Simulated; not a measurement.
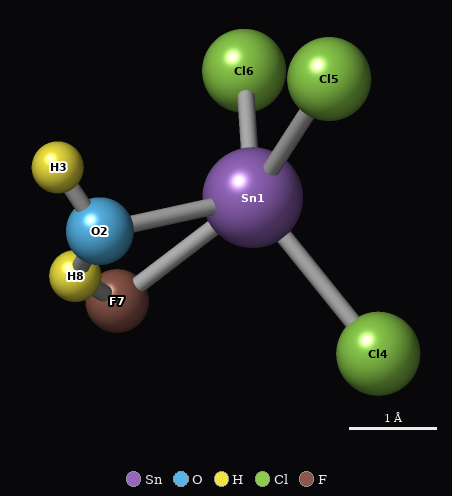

The starting structure (ball-and-stick view, seen at a tilt; atoms are numbered from 1 in the order of the input). Sticks mark near contacts.

**SnH₂Cl₃OF: molecular dynamics (part 1 of 3)**

- system: SnH₂Cl₃OF
- method: RKS PBE0/def2-SVP

It belongs to a series of runs on one base structure; here: dynamics from the highest image of the converged band. Figures and captions count atoms from 1; the log counts them from 0 in places.

## Input file
```yaml
crystal:
  periodic: [false, false, false]
  atoms:
    - { symbol: Sn, position_ang: [0.118639, -0.232248, -0.05745] }
    - { symbol: O, position_ang: [0.097845, -0.083568, 2.03062] }
    - { symbol: H, position_ang: [-0.742139, 0.055073, 2.486769] }
    - { symbol: Cl, position_ang: [2.149559, 0.315501, -1.016296] }
    - { symbol: Cl, position_ang: [-1.203114, 1.682403, -0.346422] }
    - { symbol: Cl, position_ang: [-1.18603, -1.87115, -1.055054] }
    - { symbol: F, position_ang: [1.090196, -1.830494, 1.102839] }
    - { symbol: H, position_ang: [0.640243, -1.160116, 1.909993] }
basis:
  gaussian: { orbitals: def2-SVP }
hamiltonian:
  xc: pbe0
md:
  timestep: 0.5
  n_steps: 200
  ensemble: nve
  temperature: 300.0
  initial_velocities: maxwell_boltzmann
  seed: 7489
```

Machine: 4 threads of AMD EPYC (Zen 5), 64 GiB of memory available, shared host.

Run as:
```bash
dft run input.yaml --threads 4 --pin off --max-ram 5120MiB --backend cpu --events-out ev --progress --plain --runs-dir out
```

## What the program printed
```
Engine: dft, x86_64-unknown-linux-gnu
Functional definition: PBE0
  parameter a = 0.25
  parameter kappa = 0.804
  parameter beta = 0.06672455060314922
  exchange = (1 - a)*pbe_x(kappa = kappa, mu = beta*pi^2/3) + a*exact_x
  correlation = pbe_c(beta = beta)
1266 factors; integrals over basis functions are off by at most 2.3e-4 eV
mean field evaluation 1: about -48162.5065 eV, gradient 5.2e1 eV
mean field evaluation 2: about -48155.6840 eV, gradient 7.9e1 eV
mean field evaluation 4: about -48167.3258 eV, gradient 3.9e0 eV
mean field evaluation 8: about -48167.4080 eV, gradient 7.6e-2 eV
mean field evaluation 16: about -48167.4080 eV, gradient 6.3e-5 eV
mean field -48167.40796478 eV, -1770.1195936641 hartree, gradient 6.3e-5 eV, S^2 0.000000; 0 other end points of the search recorded, 0 dependent functions left out
the calculation of the forces begins
reference -48167.40799214 eV, -1770.1195946692 hartree; 46, 46 occupied and 72, 72 virtual orbitals, 1266 factors
md step     0: t =     0.00 fs  T =   300.0 K  F+E_penalty+E_count = -48167.40796478 eV  E_kin = 0.232668 eV  conserved = -48167.17529679 eV  (26 SCF iters)
these checks for a lower state are left out or cut short: starts, cluster_reference, orbital_swaps, neighbouring_geometries, increment
1266 factors; integrals over basis functions are off by at most 2.3e-4 eV
mean field -48167.40629385 eV, -1770.1195322585 hartree, gradient 1.1e-5 eV, S^2 0.000000; 0 other end points of the search recorded, 0 dependent functions left out
the calculation of the forces begins
reference -48167.40632122 eV, -1770.1195332643 hartree; 46, 46 occupied and 72, 72 virtual orbitals, 1266 factors
md step     1: t =     0.50 fs  T =   297.9 K  F+E_penalty+E_count = -48167.40629385 eV  E_kin = 0.231033 eV  conserved = -48167.17526128 eV  (33 SCF iters)
[... from here on the SCF iterations and repeated set-up lines of each step are left out, up to the last step ...]
md step     2: t =     1.00 fs  T =   292.1 K  F+E_penalty+E_count = -48167.40175703 eV  E_kin = 0.226576 eV  conserved = -48167.17518073 eV  (32 SCF iters)
md step     3: t =     1.50 fs  T =   284.3 K  F+E_penalty+E_count = -48167.39557231 eV  E_kin = 0.220478 eV  conserved = -48167.17509423 eV  (33 SCF iters)
md step     4: t =     2.00 fs  T =   275.9 K  F+E_penalty+E_count = -48167.38904940 eV  E_kin = 0.214004 eV  conserved = -48167.17504554 eV  (26 SCF iters)
md step     5: t =     2.50 fs  T =   268.0 K  F+E_penalty+E_count = -48167.38293150 eV  E_kin = 0.207877 eV  conserved = -48167.17505473 eV  (25 SCF iters)
md step     6: t =     3.00 fs  T =   260.5 K  F+E_penalty+E_count = -48167.37709943 eV  E_kin = 0.201997 eV  conserved = -48167.17510264 eV  (25 SCF iters)
md step     7: t =     3.50 fs  T =   252.3 K  F+E_penalty+E_count = -48167.37084149 eV  E_kin = 0.195693 eV  conserved = -48167.17514830 eV  (26 SCF iters)
md step     8: t =     4.00 fs  T =   242.8 K  F+E_penalty+E_count = -48167.36347532 eV  E_kin = 0.188320 eV  conserved = -48167.17515517 eV  (25 SCF iters)
md step     9: t =     4.50 fs  T =   231.8 K  F+E_penalty+E_count = -48167.35490746 eV  E_kin = 0.179795 eV  conserved = -48167.17511230 eV  (25 SCF iters)
md step    10: t =     5.00 fs  T =   220.2 K  F+E_penalty+E_count = -48167.34581075 eV  E_kin = 0.170775 eV  conserved = -48167.17503535 eV  (26 SCF iters)
md step    11: t =     5.50 fs  T =   209.4 K  F+E_penalty+E_count = -48167.33738832 eV  E_kin = 0.162434 eV  conserved = -48167.17495467 eV  (26 SCF iters)
md step    12: t =     6.00 fs  T =   201.2 K  F+E_penalty+E_count = -48167.33090588 eV  E_kin = 0.156007 eV  conserved = -48167.17489920 eV  (26 SCF iters)
md step    13: t =     6.50 fs  T =   196.4 K  F+E_penalty+E_count = -48167.32723447 eV  E_kin = 0.152349 eV  conserved = -48167.17488593 eV  (26 SCF iters)
md step    14: t =     7.00 fs  T =   195.6 K  F+E_penalty+E_count = -48167.32658064 eV  E_kin = 0.151667 eV  conserved = -48167.17491386 eV  (26 SCF iters)
md step    15: t =     7.50 fs  T =   198.0 K  F+E_penalty+E_count = -48167.32849524 eV  E_kin = 0.153528 eV  conserved = -48167.17496720 eV  (33 SCF iters)
md step    16: t =     8.00 fs  T =   202.6 K  F+E_penalty+E_count = -48167.33214498 eV  E_kin = 0.157128 eV  conserved = -48167.17501655 eV  (33 SCF iters)
md step    17: t =     8.50 fs  T =   208.5 K  F+E_penalty+E_count = -48167.33676780 eV  E_kin = 0.161733 eV  conserved = -48167.17503456 eV  (33 SCF iters)
md step    18: t =     9.00 fs  T =   215.5 K  F+E_penalty+E_count = -48167.34210835 eV  E_kin = 0.167100 eV  conserved = -48167.17500858 eV  (28 SCF iters)
md step    19: t =     9.50 fs  T =   223.9 K  F+E_penalty+E_count = -48167.34859775 eV  E_kin = 0.173640 eV  conserved = -48167.17495735 eV  (33 SCF iters)
md step    20: t =    10.00 fs  T =   234.9 K  F+E_penalty+E_count = -48167.35706959 eV  E_kin = 0.182141 eV  conserved = -48167.17492831 eV  (32 SCF iters)
md step    21: t =    10.50 fs  T =   248.9 K  F+E_penalty+E_count = -48167.36804627 eV  E_kin = 0.193070 eV  conserved = -48167.17497675 eV  (32 SCF iters)
md step    22: t =    11.00 fs  T =   265.3 K  F+E_penalty+E_count = -48167.38092439 eV  E_kin = 0.205791 eV  conserved = -48167.17513296 eV  (31 SCF iters)
md step    23: t =    11.50 fs  T =   281.3 K  F+E_penalty+E_count = -48167.39355343 eV  E_kin = 0.218175 eV  conserved = -48167.17537836 eV  (31 SCF iters)
md step    24: t =    12.00 fs  T =   292.6 K  F+E_penalty+E_count = -48167.40255896 eV  E_kin = 0.226914 eV  conserved = -48167.17564480 eV  (31 SCF iters)
md step    25: t =    12.50 fs  T =   294.7 K  F+E_penalty+E_count = -48167.40442416 eV  E_kin = 0.228596 eV  conserved = -48167.17582834 eV  (31 SCF iters)
md step    26: t =    13.00 fs  T =   285.3 K  F+E_penalty+E_count = -48167.39707772 eV  E_kin = 0.221261 eV  conserved = -48167.17581681 eV  (31 SCF iters)
md step    27: t =    13.50 fs  T =   265.6 K  F+E_penalty+E_count = -48167.38152513 eV  E_kin = 0.205985 eV  conserved = -48167.17554033 eV  (31 SCF iters)
md step    28: t =    14.00 fs  T =   242.0 K  F+E_penalty+E_count = -48167.36271768 eV  E_kin = 0.187665 eV  conserved = -48167.17505290 eV  (31 SCF iters)
md step    29: t =    14.50 fs  T =   224.3 K  F+E_penalty+E_count = -48167.34850754 eV  E_kin = 0.173926 eV  conserved = -48167.17458142 eV  (32 SCF iters)
md step    30: t =    15.00 fs  T =   221.4 K  F+E_penalty+E_count = -48167.34614869 eV  E_kin = 0.171722 eV  conserved = -48167.17442710 eV  (32 SCF iters)
md step    31: t =    15.50 fs  T =   236.2 K  F+E_penalty+E_count = -48167.35791409 eV  E_kin = 0.183186 eV  conserved = -48167.17472814 eV  (32 SCF iters)
md step    32: t =    16.00 fs  T =   262.8 K  F+E_penalty+E_count = -48167.37917090 eV  E_kin = 0.203850 eV  conserved = -48167.17532089 eV  (32 SCF iters)
md step    33: t =    16.50 fs  T =   290.0 K  F+E_penalty+E_count = -48167.40080713 eV  E_kin = 0.224936 eV  conserved = -48167.17587121 eV  (32 SCF iters)
md step    34: t =    17.00 fs  T =   306.9 K  F+E_penalty+E_count = -48167.41417650 eV  E_kin = 0.238051 eV  conserved = -48167.17612542 eV  (32 SCF iters)
md step    35: t =    17.50 fs  T =   308.1 K  F+E_penalty+E_count = -48167.41499654 eV  E_kin = 0.238964 eV  conserved = -48167.17603233 eV  (32 SCF iters)
md step    36: t =    18.00 fs  T =   294.8 K  F+E_penalty+E_count = -48167.40430627 eV  E_kin = 0.228608 eV  conserved = -48167.17569817 eV  (29 SCF iters)
md step    37: t =    18.50 fs  T =   273.0 K  F+E_penalty+E_count = -48167.38698641 eV  E_kin = 0.211701 eV  conserved = -48167.17528530 eV  (32 SCF iters)
md step    38: t =    19.00 fs  T =   250.6 K  F+E_penalty+E_count = -48167.36931232 eV  E_kin = 0.194380 eV  conserved = -48167.17493207 eV  (33 SCF iters)
md step    39: t =    19.50 fs  T =   234.8 K  F+E_penalty+E_count = -48167.35678029 eV  E_kin = 0.182065 eV  conserved = -48167.17471511 eV  (32 SCF iters)
md step    40: t =    20.00 fs  T =   229.8 K  F+E_penalty+E_count = -48167.35284596 eV  E_kin = 0.178197 eV  conserved = -48167.17464854 eV  (25 SCF iters)
md step    41: t =    20.50 fs  T =   237.1 K  F+E_penalty+E_count = -48167.35862502 eV  E_kin = 0.183914 eV  conserved = -48167.17471124 eV  (32 SCF iters)
md step    42: t =    21.00 fs  T =   255.7 K  F+E_penalty+E_count = -48167.37316329 eV  E_kin = 0.198280 eV  conserved = -48167.17488339 eV  (32 SCF iters)
md step    43: t =    21.50 fs  T =   281.9 K  F+E_penalty+E_count = -48167.39376020 eV  E_kin = 0.218599 eV  conserved = -48167.17516101 eV  (33 SCF iters)
md step    44: t =    22.00 fs  T =   310.2 K  F+E_penalty+E_count = -48167.41611950 eV  E_kin = 0.240582 eV  conserved = -48167.17553788 eV  (33 SCF iters)
md step    45: t =    22.50 fs  T =   333.5 K  F+E_penalty+E_count = -48167.43459439 eV  E_kin = 0.258636 eV  conserved = -48167.17595874 eV  (31 SCF iters)
md step    46: t =    23.00 fs  T =   344.2 K  F+E_penalty+E_count = -48167.44320441 eV  E_kin = 0.266933 eV  conserved = -48167.17627137 eV  (31 SCF iters)
md step    47: t =    23.50 fs  T =   337.6 K  F+E_penalty+E_count = -48167.43804071 eV  E_kin = 0.261798 eV  conserved = -48167.17624290 eV  (31 SCF iters)
md step    48: t =    24.00 fs  T =   315.8 K  F+E_penalty+E_count = -48167.42063568 eV  E_kin = 0.244916 eV  conserved = -48167.17571989 eV  (31 SCF iters)
md step    49: t =    24.50 fs  T =   290.0 K  F+E_penalty+E_count = -48167.39981840 eV  E_kin = 0.224929 eV  conserved = -48167.17488934 eV  (31 SCF iters)
md step    50: t =    25.00 fs  T =   276.1 K  F+E_penalty+E_count = -48167.38848181 eV  E_kin = 0.214163 eV  conserved = -48167.17431916 eV  (32 SCF iters)
md step    51: t =    25.50 fs  T =   284.5 K  F+E_penalty+E_count = -48167.39517063 eV  E_kin = 0.220676 eV  conserved = -48167.17449441 eV  (32 SCF iters)
md step    52: t =    26.00 fs  T =   311.9 K  F+E_penalty+E_count = -48167.41720457 eV  E_kin = 0.241923 eV  conserved = -48167.17528185 eV  (32 SCF iters)
md step    53: t =    26.50 fs  T =   343.7 K  F+E_penalty+E_count = -48167.44259594 eV  E_kin = 0.266523 eV  conserved = -48167.17607306 eV  (31 SCF iters)
md step    54: t =    27.00 fs  T =   364.1 K  F+E_penalty+E_count = -48167.45881546 eV  E_kin = 0.282410 eV  conserved = -48167.17640505 eV  (31 SCF iters)
md step    55: t =    27.50 fs  T =   365.7 K  F+E_penalty+E_count = -48167.45984904 eV  E_kin = 0.283594 eV  conserved = -48167.17625528 eV  (28 SCF iters)
md step    56: t =    28.00 fs  T =   349.7 K  F+E_penalty+E_count = -48167.44703318 eV  E_kin = 0.271176 eV  conserved = -48167.17585712 eV  (31 SCF iters)
md step    57: t =    28.50 fs  T =   322.9 K  F+E_penalty+E_count = -48167.42588128 eV  E_kin = 0.250448 eV  conserved = -48167.17543290 eV  (32 SCF iters)
md step    58: t =    29.00 fs  T =   293.5 K  F+E_penalty+E_count = -48167.40273017 eV  E_kin = 0.227640 eV  conserved = -48167.17508972 eV  (32 SCF iters)
md step    59: t =    29.50 fs  T =   268.3 K  F+E_penalty+E_count = -48167.38293455 eV  E_kin = 0.208085 eV  conserved = -48167.17484931 eV  (32 SCF iters)
md step    60: t =    30.00 fs  T =   252.2 K  F+E_penalty+E_count = -48167.37034374 eV  E_kin = 0.195634 eV  conserved = -48167.17470949 eV  (33 SCF iters)
md step    61: t =    30.50 fs  T =   248.2 K  F+E_penalty+E_count = -48167.36720892 eV  E_kin = 0.192528 eV  conserved = -48167.17468099 eV  (32 SCF iters)
md step    62: t =    31.00 fs  T =   256.8 K  F+E_penalty+E_count = -48167.37396742 eV  E_kin = 0.199175 eV  conserved = -48167.17479260 eV  (32 SCF iters)
md step    63: t =    31.50 fs  T =   275.6 K  F+E_penalty+E_count = -48167.38882095 eV  E_kin = 0.213749 eV  conserved = -48167.17507231 eV  (32 SCF iters)
md step    64: t =    32.00 fs  T =   299.0 K  F+E_penalty+E_count = -48167.40738531 eV  E_kin = 0.231870 eV  conserved = -48167.17551484 eV  (32 SCF iters)
md step    65: t =    32.50 fs  T =   318.3 K  F+E_penalty+E_count = -48167.42293191 eV  E_kin = 0.246898 eV  conserved = -48167.17603356 eV  (31 SCF iters)
md step    66: t =    33.00 fs  T =   324.3 K  F+E_penalty+E_count = -48167.42791231 eV  E_kin = 0.251491 eV  conserved = -48167.17642163 eV  (31 SCF iters)
md step    67: t =    33.50 fs  T =   310.5 K  F+E_penalty+E_count = -48167.41722760 eV  E_kin = 0.240839 eV  conserved = -48167.17638908 eV  (31 SCF iters)
md step    68: t =    34.00 fs  T =   279.4 K  F+E_penalty+E_count = -48167.39246408 eV  E_kin = 0.216700 eV  conserved = -48167.17576383 eV  (31 SCF iters)
md step    69: t =    34.50 fs  T =   244.0 K  F+E_penalty+E_count = -48167.36399550 eV  E_kin = 0.189207 eV  conserved = -48167.17478812 eV  (31 SCF iters)
md step    70: t =    35.00 fs  T =   222.8 K  F+E_penalty+E_count = -48167.34690540 eV  E_kin = 0.172779 eV  conserved = -48167.17412641 eV  (32 SCF iters)
md step    71: t =    35.50 fs  T =   228.0 K  F+E_penalty+E_count = -48167.35116022 eV  E_kin = 0.176856 eV  conserved = -48167.17430468 eV  (32 SCF iters)
md step    72: t =    36.00 fs  T =   256.5 K  F+E_penalty+E_count = -48167.37407919 eV  E_kin = 0.198928 eV  conserved = -48167.17515088 eV  (32 SCF iters)
md step    73: t =    36.50 fs  T =   292.3 K  F+E_penalty+E_count = -48167.40272923 eV  E_kin = 0.226714 eV  conserved = -48167.17601504 eV  (28 SCF iters)
md step    74: t =    37.00 fs  T =   318.4 K  F+E_penalty+E_count = -48167.42332921 eV  E_kin = 0.246907 eV  conserved = -48167.17642258 eV  (31 SCF iters)
md step    75: t =    37.50 fs  T =   325.3 K  F+E_penalty+E_count = -48167.42861003 eV  E_kin = 0.252281 eV  conserved = -48167.17632938 eV  (31 SCF iters)
md step    76: t =    38.00 fs  T =   313.5 K  F+E_penalty+E_count = -48167.41903423 eV  E_kin = 0.243102 eV  conserved = -48167.17593245 eV  (31 SCF iters)
md step    77: t =    38.50 fs  T =   289.7 K  F+E_penalty+E_count = -48167.40014572 eV  E_kin = 0.224704 eV  conserved = -48167.17544166 eV  (31 SCF iters)
md step    78: t =    39.00 fs  T =   263.5 K  F+E_penalty+E_count = -48167.37936684 eV  E_kin = 0.204371 eV  conserved = -48167.17499566 eV  (32 SCF iters)
md step    79: t =    39.50 fs  T =   243.7 K  F+E_penalty+E_count = -48167.36368942 eV  E_kin = 0.189016 eV  conserved = -48167.17467296 eV  (32 SCF iters)
md step    80: t =    40.00 fs  T =   236.9 K  F+E_penalty+E_count = -48167.35826576 eV  E_kin = 0.183745 eV  conserved = -48167.17452120 eV  (32 SCF iters)
md step    81: t =    40.50 fs  T =   246.2 K  F+E_penalty+E_count = -48167.36552994 eV  E_kin = 0.190955 eV  conserved = -48167.17457511 eV  (32 SCF iters)
md step    82: t =    41.00 fs  T =   270.5 K  F+E_penalty+E_count = -48167.38460716 eV  E_kin = 0.209750 eV  conserved = -48167.17485673 eV  (32 SCF iters)
md step    83: t =    41.50 fs  T =   303.9 K  F+E_penalty+E_count = -48167.41102446 eV  E_kin = 0.235668 eV  conserved = -48167.17535606 eV  (31 SCF iters)
md step    84: t =    42.00 fs  T =   336.6 K  F+E_penalty+E_count = -48167.43702738 eV  E_kin = 0.261037 eV  conserved = -48167.17599010 eV  (31 SCF iters)
md step    85: t =    42.50 fs  T =   356.6 K  F+E_penalty+E_count = -48167.45310090 eV  E_kin = 0.276547 eV  conserved = -48167.17655405 eV  (31 SCF iters)
md step    86: t =    43.00 fs  T =   354.1 K  F+E_penalty+E_count = -48167.45132534 eV  E_kin = 0.274604 eV  conserved = -48167.17672135 eV  (31 SCF iters)
md step    87: t =    43.50 fs  T =   327.6 K  F+E_penalty+E_count = -48167.43031202 eV  E_kin = 0.254107 eV  conserved = -48167.17620551 eV  (31 SCF iters)
md step    88: t =    44.00 fs  T =   288.8 K  F+E_penalty+E_count = -48167.39906506 eV  E_kin = 0.223958 eV  conserved = -48167.17510742 eV  (31 SCF iters)
md step    89: t =    44.50 fs  T =   258.7 K  F+E_penalty+E_count = -48167.37479358 eV  E_kin = 0.200676 eV  conserved = -48167.17411787 eV  (32 SCF iters)
md step    90: t =    45.00 fs  T =   255.8 K  F+E_penalty+E_count = -48167.37243936 eV  E_kin = 0.198397 eV  conserved = -48167.17404264 eV  (32 SCF iters)
md step    91: t =    45.50 fs  T =   281.3 K  F+E_penalty+E_count = -48167.39310442 eV  E_kin = 0.218153 eV  conserved = -48167.17495144 eV  (28 SCF iters)
md step    92: t =    46.00 fs  T =   318.5 K  F+E_penalty+E_count = -48167.42307750 eV  E_kin = 0.246981 eV  conserved = -48167.17609690 eV  (31 SCF iters)
md step    93: t =    46.50 fs  T =   345.3 K  F+E_penalty+E_count = -48167.44455003 eV  E_kin = 0.267828 eV  conserved = -48167.17672197 eV  (31 SCF iters)
md step    94: t =    47.00 fs  T =   348.6 K  F+E_penalty+E_count = -48167.44698571 eV  E_kin = 0.270353 eV  conserved = -48167.17663294 eV  (31 SCF iters)
md step    95: t =    47.50 fs  T =   328.3 K  F+E_penalty+E_count = -48167.43066283 eV  E_kin = 0.254588 eV  conserved = -48167.17607471 eV  (31 SCF iters)
md step    96: t =    48.00 fs  T =   294.1 K  F+E_penalty+E_count = -48167.40347486 eV  E_kin = 0.228091 eV  conserved = -48167.17538377 eV  (31 SCF iters)
md step    97: t =    48.50 fs  T =   259.3 K  F+E_penalty+E_count = -48167.37586766 eV  E_kin = 0.201067 eV  conserved = -48167.17480082 eV  (32 SCF iters)
md step    98: t =    49.00 fs  T =   235.3 K  F+E_penalty+E_count = -48167.35693221 eV  E_kin = 0.182482 eV  conserved = -48167.17445021 eV  (33 SCF iters)
md step    99: t =    49.50 fs  T =   229.3 K  F+E_penalty+E_count = -48167.35222478 eV  E_kin = 0.177844 eV  conserved = -48167.17438080 eV  (25 SCF iters)
md step   100: t =    50.00 fs  T =   242.7 K  F+E_penalty+E_count = -48167.36284692 eV  E_kin = 0.188248 eV  conserved = -48167.17459912 eV  (26 SCF iters)
md step   101: t =    50.50 fs  T =   271.1 K  F+E_penalty+E_count = -48167.38531078 eV  E_kin = 0.210232 eV  conserved = -48167.17507896 eV  (32 SCF iters)
md step   102: t =    51.00 fs  T =   304.7 K  F+E_penalty+E_count = -48167.41206063 eV  E_kin = 0.236320 eV  conserved = -48167.17574069 eV  (31 SCF iters)
md step   103: t =    51.50 fs  T =   330.8 K  F+E_penalty+E_count = -48167.43294300 eV  E_kin = 0.256535 eV  conserved = -48167.17640829 eV  (31 SCF iters)
md step   104: t =    52.00 fs  T =   337.1 K  F+E_penalty+E_count = -48167.43819715 eV  E_kin = 0.261417 eV  conserved = -48167.17678013 eV  (31 SCF iters)
md step   105: t =    52.50 fs  T =   318.1 K  F+E_penalty+E_count = -48167.42319277 eV  E_kin = 0.246681 eV  conserved = -48167.17651217 eV  (31 SCF iters)
md step   106: t =    53.00 fs  T =   280.9 K  F+E_penalty+E_count = -48167.39334511 eV  E_kin = 0.217826 eV  conserved = -48167.17551905 eV  (31 SCF iters)
```

Timing: the PBE0/def2-SVP dynamics run behind this (8 atoms in its input) needed 3.5 min of wall time on 4 threads of AMD EPYC 9R45 (Zen 5). The machine was shared, and the program was a development build.
